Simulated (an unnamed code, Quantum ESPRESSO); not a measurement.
# Ga2S2, 2 layers, AA' stacking: the dipole at a withheld member of a series

How the rows were computed: Quantum ESPRESSO 7.5, PBE, GBRV ultrasoft. Cell and atoms are relaxed without a field with a D3(BJ) correction and then held. Sawtooth field with dipole correction, 17 Å of vacuum in the starting cell, Fermi-Dirac smearing of 0.002 Ry; bands along a path at each field. The series steps the field along the normal.

```
field along the normal  dipole (e Å)
                 0 V/Å         0.000
              0.05 V/Å         0.039
               0.1 V/Å         0.078
               0.3 V/Å         0.234
               0.4 V/Å         0.312
```

To predict: What is the dipole at 0.2 V/Å?

**Worked estimate.** The rows at 0.1 V/Å and 0.3 V/Å give a slope of (0.234 − (0.078))/(0.3 − (0.1)) = 0.78, so a straight line gives 0.156 e Å. A parabola through these and the row at 0.05 V/Å gives 0.156 e Å.

**The withheld run.** 0.156 e Å. The line misses by 0.000 and the parabola by 0.000 e Å. Both misses are under 5 % of the step from the nearer row.

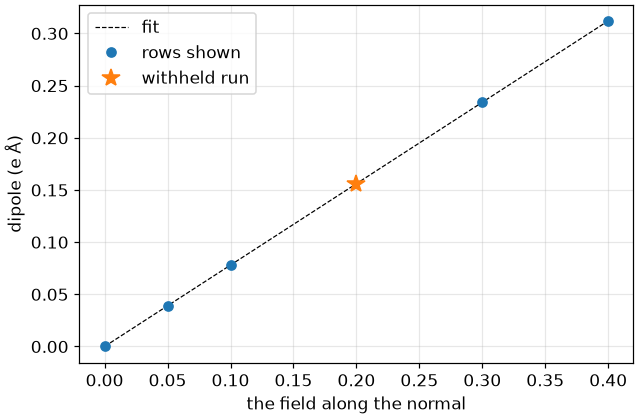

The rows shown, the fit and the withheld run.

**Limits.** Ions are held; semilocal gaps are too small; in strong fields empty levels can belong to the vacuum; one stacking. Members without a usable value, or on the other side of zero field or charge, are not listed.

Wall times in the study that this comes from, which may hold more runs than are used here (PBE, GaS, 8 atoms), all on 4 MPI ranks of Arm Neoverse V1, shared host:

| program | run | k-mesh | cutoff | runs | wall time |
| --- | --- | --- | --- | --- | --- |
| Quantum ESPRESSO's pw.x | SCF | 12×12×1 | 40 Ry | 11 | 4.9 to 9.8 min each |
| Quantum ESPRESSO's pp.x | post-processing | – | – | 11 | 1.1 s each |
| Quantum ESPRESSO's pw.x | bands at fixed density | – | 40 Ry | 11 | 1.9 to 2 min each |

Each time is that of one step. Some steps read the files of earlier runs, which need not all be listed here.

[Logs are printed without paths, hosts, clocks, repeated set-up lines and the standing remarks that a program may print on its own settings, such as how far it seeks lower states.]
